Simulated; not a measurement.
## Sensitivity of the G0W0 gap of Si2MoN4 (MoSi2N4-type monolayer)

A base run on Si2MoN4 (MoSi2N4-type monolayer), then changed inputs.

Method: G0W0 on PBEsol, plane waves, PAW.

In doubt: GW ran without a cut-off Coulomb interaction for the vacuum (step 4), so the values of those runs are not to be relied on.

**1. Set-up**

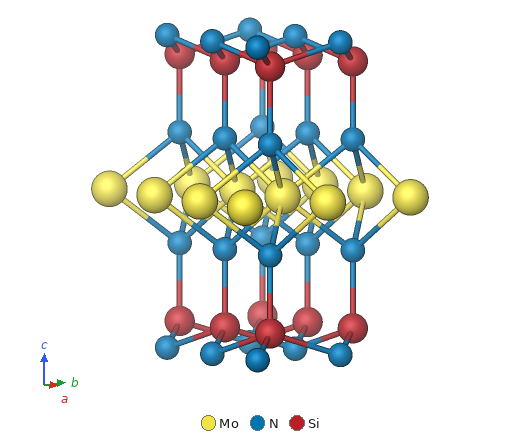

The cell as given, from the side, with the c axis up (molybdenum yellow, nitrogen blue, silicon red). 3×2×1 cells are drawn. Bonds to atoms that aren't drawn are left out. Some periodic images of atoms are drawn too.

The cell holds 7 atoms: 1 Mo, 4 N and 2 Si. Cell: a = 2.890 Å, b = 2.890 Å, c = 37.100 Å, α = 90.0°, β = 90.0°, γ = 120.0°. Vacuum lies along c.

Structure file:

```cif
data_structure
_symmetry_space_group_name_H-M 'P 1'
_symmetry_Int_Tables_number 1
_cell_length_a 2.8899
_cell_length_b 2.8899
_cell_length_c 37.1000
_cell_angle_alpha 90.000
_cell_angle_beta 90.000
_cell_angle_gamma 120.000
_cell_volume 268.33
loop_
_atom_site_label
_atom_site_type_symbol
_atom_site_fract_x
_atom_site_fract_y
_atom_site_fract_z
_atom_site_occupancy
Mo1 Mo 0.00000 0.00000 0.50000 1
N2 N 0.33333 0.66667 0.53330 1
N3 N 0.33333 0.66667 0.46670 1
Si4 Si 0.33333 0.66667 0.58020 1
Si5 Si 0.33333 0.66667 0.41980 1
N6 N 0.66667 0.33333 0.59391 1
N7 N 0.66667 0.33333 0.40609 1
```

The structure was relaxed with PBEsol. The runs that relaxed it are not among those shown. The default PAW set here is soft_2. Its files were made with PBE. The Coulomb interaction is cut off across the vacuum.

**2. The base run: 6×6×1 mesh, 326 empty bands, screening to 66 eV**

G0W0 replaces the xc potential by the self-energy, built once from these orbitals. Only a window of levels is corrected, while the sums run over the empty bands that the input names.

Input file input.yaml:

```yaml
crystal:
  lattice:
    - [2.8898995582, 0.0, 0.0]
    - [-1.4449497791, 2.5027264318, 0.0]
    - [0.0, 0.0, 37.1]
  atoms:
    - { symbol: Mo, position: [0.0, 0.0, 0.5] }
    - { symbol: "N", position: [0.3333333333, 0.6666666667, 0.5332982287] }
    - { symbol: "N", position: [0.3333333333, 0.6666666667, 0.4667017713] }
    - { symbol: Si, position: [0.3333333333, 0.6666666667, 0.5802011075] }
    - { symbol: Si, position: [0.3333333333, 0.6666666667, 0.4197988925] }
    - { symbol: "N", position: [0.6666666667, 0.3333333333, 0.5939103712] }
    - { symbol: "N", position: [0.6666666667, 0.3333333333, 0.4060896288] }
  periodic: [true, true, false]
kpoints:
  mp_grid: { grid: [6, 6, 1] }
hamiltonian:
  xc: pbesol
scf:
  occupations: { method: fixed }
gw:
  n_empty_bands: 326
  ecut_chi: 66.0
  qp_bands: [v2, c2]
  qp_kpoints: band_edges
  screening: { model: contour_deformation }
```

The run is started by

```
> dft run input.yaml --threads 3 --pin off --max-ram 92160MiB --backend cuda --events-out ev --progress --plain --runs-dir out --devices 1 --max-vram 13GiB
```

Numbers of over 12 decimals in the logs are rounded to 6 here.

The log of the run:

```text
GPUs: using 1 of 1 available (devices: 1).
Engine: dft, x86_64-unknown-linux-gnu
Pseudopotentials: kind: paw
Pseudopotential: Mo, paw, valence charge 14, recommended cutoff 420 eV (normal), Mo.paw
Pseudopotential: N, paw, valence charge 5, recommended cutoff 420 eV (normal), N.paw
Pseudopotential: Si, paw, valence charge 4, recommended cutoff 420 eV (normal), Si.paw
Functional definition: PBEsol
  exchange = pbesol_x
  correlation = pbesol_c
device memory: the entry about to start is reckoned to put 2.5 GiB on a device that reports 45.6 GiB free (of which the cap on the GPU budget leaves the run 13.0 GiB)
GPU FFT provider: cuFFT
GPU libraries: cuBLAS 13.8.2, cuFFT 12.4.0, cuSOLVER 12.3.4
Crystal: 7 atoms, lattice volume = 268.330 Å³
Basis set: ecut = 420 eV, 5259 PW (Γ)
Bands: 28, of which v1, the nominal top of the filled ones, is band 21 counted from 1 (20 counted from 0)
Symmetry: 12 space group operations
Space group: P-6m2 (ITA 187), of the structure as read, at distance tolerance 6.4e-5 Å
k-points: 7 of 36 (time reversal used)
Non-local potential: Mo, projectors of the file, l = 0: 3, l = 1: 2, l = 2: 2, l = 3: 1
Non-local potential: N, projectors of the file, l = 0: 2, l = 1: 2, l = 2: 1
Non-local potential: Si, projectors of the file, l = 0: 2, l = 1: 2, l = 2: 2
PAW form: soft (Blöchl's): semilocal exchange-correlation on the pseudo side does not see the compensation charge
PAW frozen core: Mo, regenerated for the run's functional, and the local potential with it (the file was generated under x = pbe(κ = 0.804, μ = 0.219515), c = pbe(β = 0.066725))
PAW frozen core: N, regenerated for the run's functional, and the local potential with it (the file was generated under x = pbe(κ = 0.804, μ = 0.219515), c = pbe(β = 0.066725))
PAW frozen core: Si, regenerated for the run's functional, and the local potential with it (the file was generated under x = pbe(κ = 0.804, μ = 0.219515), c = pbe(β = 0.066725))
PAW one-centre angular grid: Mo, 590 points (default); XC on 64 Gauss nodes
PAW one-centre angular grid: N, 110 points (default); XC on 64 Gauss nodes
PAW one-centre angular grid: Si, 110 points (default); XC on 64 Gauss nodes
Initial density: superposition of atomic densities (neutral atoms: chi_scale 0, normalization atom), corrected by the library's trained network
Initial wavefunctions: pseudopotential atomic-orbital guess
GPU buffer pool allocated for 100000 grid points (all kernels)
GPU transforms: local potential and band sums: pruned to the plane-wave sphere, on 20×20×250
Functional: x = pbesol(κ = 0.804, μ = 0.123457), c = pbesol(β = 0.046)
SCF iter   1: F=—  HF=-7661.916976 eV  |F-HF|=—  |Δ(HF+E_count)|=         —  Δρ=6.81e-3  dr2=1.10e-1  ethr=1.77e-3  ⟨swp⟩=7.4  Hψ=1270  notcnv=0  defer=35
[...]
k-point 6: bands = [... 17 lower, -8.4735, -8.0377, -7.6671, -5.7563, -3.6591, -1.2558, -0.3911, -0.3248, ... 3 higher]
  ° read free of the cell's end (the report's vacuum.weakly_bound_levels)
--- G₀W₀: contour deformation, 6 samples at zero and on the imaginary axis and 2 off it, 36 q-points, 326 empty bands' worth ---
  eigenvalues of the whole cell's RPA ε∞ on this k-mesh (on a slab, of 1 + 4πα/V) = 1.2061, 3.2038, 3.2038; static W/v taken at q = 0 is 0.481935
  band pass: the eigensolver left bands unlocked in 1 slot; of largest residual, k=3: 1 band unlocked, the lowest band 351 (counted from 1), max residual 6.27e-3 eV over all its bands; `*` marks the rows of those k-points, and any row can be off: every row's sums read bands of every k-point
  bands read: the sum over 347 bands ends inside a degenerate multiplet in 1 slot, whose members it reads at an even weight; the widest, k=0: bands 347 to 348 (counted from 1) at 1/2 each
  gw.qp_kpoints: band_edges: 6 of 7 stored k-points solved, in 1 pass; an edge of the gap read off the rows below is read off those points alone
    valence top: of the k-points left out ik 4 came nearest to being solved in a further pass, in band 21 (counted from 1, as in the quasiparticle table): it holds the edge there only if its correction is more favourable than any solved in that band by at least 1.294 eV; those differ by 0.218 eV
    conduction bottom: of the k-points left out ik 4 came nearest to being solved in a further pass, in band 22 (counted from 1, as in the quasiparticle table): it holds the edge there only if its correction is more favourable than any solved in that band by at least 0.901 eV; those differ by 0.209 eV
    ik  band        ε_KS         Σx   Σc(E_QP)       V_xc       Z   E_QP_lin       E_QP  E_QP is
     0    20     -7.7600   -21.1259     3.5144   -17.2704  0.7566    -8.1038    -8.1011  root
     0    21     -5.3868   -20.9200     1.2002   -19.9152  0.7576    -5.1920    -5.1915  root
     0    22     -2.5584   -15.1525    -3.8979   -20.1787  0.7492    -1.3943    -1.4301  root
     0    23     -2.5584   -15.1525    -3.8979   -20.1787  0.7492    -1.3943    -1.4301  root
     1    20     -7.6126   -21.5269     3.5087   -17.7754  0.7545    -7.8564    -7.8554  root
     1    21     -6.0074   -20.8386     1.5024   -19.4856  0.7527    -5.8584    -5.8581  root
     1    22     -2.7198   -14.5583    -3.8589   -19.4838  0.7581    -1.6232    -1.6532  root
     1    23     -2.6418   -15.4005    -3.9744   -20.5064  0.7499    -1.4746    -1.5102  root
[...]
3    20     -7.3555   -21.3994     3.5741   -17.4010  0.7554    -7.7836    -7.7798  root *
     3    21     -6.4587   -20.0462     1.6365   -18.4361  0.7583    -6.4324    -6.4323  root *
     3    22     -3.0812    -8.5687    -4.2071   -13.7371  0.7945    -2.0993    -2.1199  root *
     3    23     -2.5814    -9.1843    -4.2944   -14.5204  0.7861    -1.5116    -1.5397  root *
[...]
6    20     -7.6671   -20.9750     3.2878   -17.2081  0.7545    -8.1519    -8.1463  root
     6    21     -5.7563   -20.8837     1.1157   -20.0126  0.7581    -5.5125    -5.5117  root
     6    22     -3.6591   -17.1254    -3.3289   -21.5385  0.7531    -2.5475    -2.5749  root
     6    23     -1.2558   -15.9546    -5.1280   -22.2124  0.7286    -0.0719    -0.1260  root
[key lines of the parts left out:]
SCF converged after 8 iterations
Free energy (F): -7661.894038 eV
Fermi energy:    -5.386770 eV
```

It took 14 s on 1 × NVIDIA H100 80GB HBM3 (shared by 6 runs) with 3 threads of AMD EPYC 7R13 (Zen 3), shared host; peak memory 1.5 GiB.

Numbers from this step:

```
bands summed                                 : 347
plane waves in the screening matrix          : 283
q-points in the mesh                         : 36
G0W0 gap on the mesh                         : 2.617 eV
k of the valence top                         : 0, 0, 0
k of the conduction bottom                   : 0.3333, 0.3333, 0
starting gap on the mesh                     : 1.728 eV
Z at the valence top                         : 0.7576
Z at the conduction bottom                   : 0.7531
least direct G0W0 gap on the computed points : 2.937 eV
```

The gap on the mesh goes from 1.73 eV to 2.62 eV, a correction of +0.89 eV. Between the two edge states, bare exchange in place of the xc potential would open the gap by 5.42 eV, and correlation takes back 4.53 eV.

**3. Variant: taller cell**

The cell differs from the one that the last finished run ended in (c 37.100 → 49.100 Å).

Input file input.yaml:

```yaml
crystal:
  lattice:
    - [2.8898995582, 0.0, 0.0]
    - [-1.4449497791, 2.5027264318, 0.0]
    - [0.0, 0.0, 49.1]
  atoms:
    - { symbol: Mo, position: [0.0, 0.0, 0.5] }
    - { symbol: "N", position: [0.3333333333, 0.6666666667, 0.5251601687] }
    - { symbol: "N", position: [0.3333333333, 0.6666666667, 0.4748398313] }
    - { symbol: Si, position: [0.3333333333, 0.6666666667, 0.5606000221] }
    - { symbol: Si, position: [0.3333333333, 0.6666666667, 0.4393999779] }
    - { symbol: "N", position: [0.6666666667, 0.3333333333, 0.570958753] }
    - { symbol: "N", position: [0.6666666667, 0.3333333333, 0.429041247] }
  periodic: [true, true, false]
kpoints:
  mp_grid: { grid: [6, 6, 1] }
hamiltonian:
  xc: pbesol
scf:
  occupations: { method: fixed }
gw:
  n_empty_bands: 432
  ecut_chi: 66.0
  qp_bands: [v2, c2]
  qp_kpoints: band_edges
  screening: { model: contour_deformation }
```

The log of the run:

```text
GPUs: using 1 of 1 available (devices: 1).
[...]
GPU FFT provider: cuFFT
GPU libraries: cuBLAS 13.8.2, cuFFT 12.4.0, cuSOLVER 12.3.4
Crystal: 7 atoms, lattice volume = 355.122 Å³
Basis set: ecut = 420 eV, 6921 PW (Γ)
Bands: 28, of which v1, the nominal top of the filled ones, is band 21 counted from 1 (20 counted from 0)
[... 1 set-up line as in the run before ...]
[...]
k-points: 7 of 36 (time reversal used)
[...]
GPU buffer pool allocated for 144000 grid points (all kernels)
[...]
SCF iter   1: F=—  HF=-7661.917120 eV  |F-HF|=—  |Δ(HF+E_count)|=         —  Δρ=5.94e-3  dr2=1.10e-1  ethr=1.77e-3  ⟨swp⟩=7.4  Hψ=1286  notcnv=0  defer=35
[...]
SCF iter   9: F=-7661.893969 eV  HF=-7661.893969 eV  |F-HF|=6.01e-8  |Δ(HF+E_count)|=   1.30e-8  Δρ=3.18e-6  dr2=7.14e-8  ethr=2.38e-10  ⟨swp⟩=24.9  Hψ=1365  notcnv=0
SCF 1 converged in 9 iterations: F = -7661.893969 eV  dr2 = 7.14e-8
[...]
NSCF: frozen V_eff on 7 k-points
[...]
G₀W₀ screening: q 1/7
[... further progress lines ...]
SCF converged after 9 iterations
Free energy (F): -7661.893969 eV
[...]
Internal energy: -7661.893969 eV  (E = F + TS)
E sigma→0 (E₀):  -7661.893969 eV
Fermi energy:    -5.386957 eV
[...]
--- Band table (eV; the first three rows and the last of 7) ---
  k-point 0: bands = [... 17 lower, -8.0359, -8.0359, -7.7600, -5.3870, -2.5586, -2.5586, -2.2722, -2.2722, ... 3 higher]
  k-point 1: bands = [... 17 lower, -8.5110, -8.4505, -7.6127, -6.0076, -2.7201, -2.6420, -2.2503, -1.6055, ... 3 higher]
  k-point 2: bands = [... 17 lower, -8.6107, -7.9150, -7.6055, -6.6899, -2.5527, -2.5164, -2.2985, -1.3157, ... 3 higher]
  k-point 6: bands = [... 17 lower, -8.4737, -8.0380, -7.6674, -5.7566, -3.6594, -1.2561, -0.3914, -0.3251, ... 3 higher]
  ° read free of the cell's end (the report's vacuum.weakly_bound_levels)
[...]
0    20     -7.7600   -21.1257     3.5117   -17.2701  0.7566    -8.1067    -8.1040  root
     0    21     -5.3870   -20.9201     1.1975   -19.9151  0.7575    -5.1950    -5.1944  root
     0    22     -2.5586   -15.1524    -3.9014   -20.1785  0.7491    -1.3983    -1.4338  root
     0    23     -2.5586   -15.1524    -3.9014   -20.1785  0.7491    -1.3983    -1.4338  root
     1    20     -7.6127   -21.5269     3.5059   -17.7754  0.7545    -7.8593    -7.8583  root
     1    21     -6.0076   -20.8387     1.4996   -19.4855  0.7526    -5.8615    -5.8611  root
     1    22     -2.7201   -14.5583    -3.8622   -19.4838  0.7581    -1.6269    -1.6567  root
     1    23     -2.6420   -15.4004    -3.9780   -20.5063  0.7499    -1.4787    -1.5141  root
[...]
6    20     -7.6674   -20.9751     3.2850   -17.2082  0.7545    -8.1550    -8.1493  root
     6    21     -5.7566   -20.8838     1.1119   -20.0127  0.7581    -5.5166    -5.5158  root
     6    22     -3.6594   -17.1254    -3.3323   -21.5385  0.7531    -2.5514    -2.5786  root
     6    23     -1.2561   -15.9547    -5.1316   -22.2125  0.7285    -0.0763    -0.1300  root
```

Elapsed: 61 s, on 1 × NVIDIA H100 80GB HBM3 (shared by 6 runs) with 3 threads; peak memory 1.8 GiB.

The G0W0 gap on the mesh is 2.616 eV.

Against the base:

```
        setting  base  variant
    empty bands   326      432
cell height (Å)  37.1     49.1
```

```
                                    quantity  variant   base
                    starting gap on the mesh    1.728  1.728
                        G0W0 gap on the mesh    2.616  2.617
least direct G0W0 gap on the computed points    2.937  2.937
                        Z at the valence top    0.758  0.758
                  Z at the conduction bottom    0.753  0.753
```

**4. Variant: repeated sheets, Coulomb interaction not cut**

The cell differs from the one that the last finished run ended in (c 49.100 → 31.000 Å).

Input file input.yaml:

```yaml
crystal:
  lattice:
    - [2.8898995582, 0.0, 0.0]
    - [-1.4449497791, 2.5027264318, 0.0]
    - [0.0, 0.0, 31.0]
  atoms:
    - { symbol: Mo, position: [0.0, 0.0, 0.5] }
    - { symbol: "N", position: [0.3333333333, 0.6666666667, 0.5398504608] }
    - { symbol: "N", position: [0.3333333333, 0.6666666667, 0.4601495392] }
    - { symbol: Si, position: [0.3333333333, 0.6666666667, 0.5959826157] }
    - { symbol: Si, position: [0.3333333333, 0.6666666667, 0.4040173843] }
    - { symbol: "N", position: [0.6666666667, 0.3333333333, 0.6123895088] }
    - { symbol: "N", position: [0.6666666667, 0.3333333333, 0.3876104912] }
  periodic: [true, true, true]
kpoints:
  mp_grid: { grid: [6, 6, 1] }
hamiltonian:
  xc: pbesol
scf:
  occupations: { method: fixed }
gw:
  n_empty_bands: 272
  ecut_chi: 66.0
  qp_bands: [v2, c2]
  qp_kpoints: band_edges
  screening: { model: contour_deformation }
```

The log of the run:

```text
GPUs: using 1 of 1 available (devices: 1).
[...]
GPU FFT provider: cuFFT
GPU libraries: cuBLAS 13.8.2, cuFFT 12.4.0, cuSOLVER 12.3.4
Crystal: 7 atoms, lattice volume = 224.211 Å³
Basis set: ecut = 420 eV, 4411 PW (Γ)
Bands: 28, of which v1, the nominal top of the filled ones, is band 21 counted from 1 (20 counted from 0)
[... 1 set-up line as in the run before ...]
[...]
k-points: 7 of 36 (time reversal used)
[...]
GPU buffer pool allocated for 86400 grid points (all kernels)
[...]
SCF iter   1: F=—  HF=-7661.920565 eV  |F-HF|=—  |Δ(HF+E_count)|=         —  Δρ=7.52e-3  dr2=1.11e-1  ethr=1.77e-3  ⟨swp⟩=5.6  Hψ=1005  notcnv=0  defer=30
[...]
SCF iter   8: F=-7661.894098 eV  HF=-7661.894098 eV  |F-HF|=1.35e-8  |Δ(HF+E_count)|=   3.93e-7  Δρ=5.51e-6  dr2=8.12e-8  ethr=2.38e-10  ⟨swp⟩=14.9  Hψ=1126  notcnv=0
SCF 1 converged in 8 iterations: F = -7661.894098 eV  dr2 = 8.12e-8
[...]
G₀W₀ screening: q 1/7
[... further progress lines ...]
SCF converged after 8 iterations
Free energy (F): -7661.894098 eV
[...]
Internal energy: -7661.894098 eV  (E = F + TS)
E sigma→0 (E₀):  -7661.894098 eV
Fermi energy:    0.155030 eV
[...]
--- Band table (eV; the first three rows and the last of 7) ---
  k-point 0: bands = [... 17 lower, -2.4939, -2.4939, -2.2182, 0.1550, 2.9834, 2.9834, 3.2698, 3.2698, ... 3 higher]
  k-point 1: bands = [... 17 lower, -2.9690, -2.9085, -2.0708, -0.4656, 2.8219, 2.9000, 3.2917, 3.9365, ... 3 higher]
  k-point 2: bands = [... 17 lower, -3.0687, -2.3729, -2.0635, -1.1478, 2.9893, 3.0256, 3.2434, 4.2263, ... 3 higher]
  k-point 6: bands = [... 17 lower, -2.9317, -2.4960, -2.1255, -0.2146, 1.8827, 4.2859, 5.1506, 5.2169, ... 3 higher]
[...]
0    20     -2.2182   -21.1456     3.5817   -17.2704  0.7561    -2.5136    -2.5117  root
     0    21      0.1550   -20.9404     1.2760   -19.9152  0.7571     0.4049     0.4057  root
     0    22      2.9834   -15.1372    -3.9064   -20.1788  0.7488     4.1540     4.1185  root
     0    23      2.9834   -15.1372    -3.9064   -20.1788  0.7488     4.1540     4.1185  root
     1    20     -2.0708   -21.5461     3.5778   -17.7755  0.7540    -2.2642    -2.2636  root
     1    21     -0.4656   -20.8515     1.5756   -19.4856  0.7522    -0.2566    -0.2559  root
     1    22      2.8219   -14.5344    -3.8729   -19.4838  0.7577     3.9284     3.8984  root
     1    23      2.9000   -15.3872    -3.9821   -20.5064  0.7495     4.0724     4.0372  root
[...]
6    20     -2.1255   -20.9929     3.3551   -17.2083  0.7541    -2.5593    -2.5549  root
     6    21     -0.2146   -20.8974     1.1897   -20.0127  0.7576     0.0893     0.0905  root
     6    22      1.8827   -17.1227    -3.3335   -21.5385  0.7527     2.9915     2.9650  root
     6    23      4.2859   -15.9433    -5.1352   -22.2124  0.7282     5.4736     5.4198  root
```

It took 18 s on 1 × NVIDIA H100 80GB HBM3 (shared by 6 runs) with 3 threads; peak memory 1.3 GiB; 28 s of CPU time.

Against the base:

```
        setting               base  variant
    empty bands                326      272
cell height (Å)               37.1     31.0
Coulomb cut-off  across the vacuum     none
```

```
                                    quantity  variant   base
                    starting gap on the mesh    1.728  1.728
                        G0W0 gap on the mesh    2.559  2.617
least direct G0W0 gap on the computed points    2.875  2.937
                        Z at the valence top    0.757  0.758
                  Z at the conduction bottom    0.753  0.753
```

**5. Summary of results**

* base: 2.62 eV, 14 s
* taller cell: 2.62 eV, 61 s
* repeated sheets, Coulomb interaction not cut: 2.56 eV, 18 s

What this shows: Taller cell: the gap moves by −0.001 eV and the time by a factor of 4.4. The variant differs from the base in empty bands and cell height together, so the change can't be laid to one of them. Repeated sheets, Coulomb interaction not cut: the gap moves by −0.06 eV; such settings are too crude to quote. The variant differs from the base in empty bands, cell height and Coulomb cut-off together, so the change can't be laid to one of them. All runs here use a coarse mesh and modest cutoffs; they test settings and are not final values. The mesh in the plane is coarse for a sheet; gap and any exciton binding can still move on denser ones. The many-body steps are scalar-relativistic: spin-orbit coupling is not in them.

[Paths, hosts, dates, memory and timing lines, banners, echoed tables and standing remarks are left out of the program output.]

[Logs are printed without paths, hosts, clocks, repeated set-up lines and the standing remarks that a program may print on its own settings, such as how far it seeks lower states.]

[Runs of the session that timed out or met a known fault of the program may be left out.]

[Cells called generated may have been cut or substituted from an entry of the Crystallography Open Database or the Materials Project.]

[Hosts, paths, dates, database ids (printed as entryN), source tags and the programs' standing remarks are cut or masked in the printed files.]
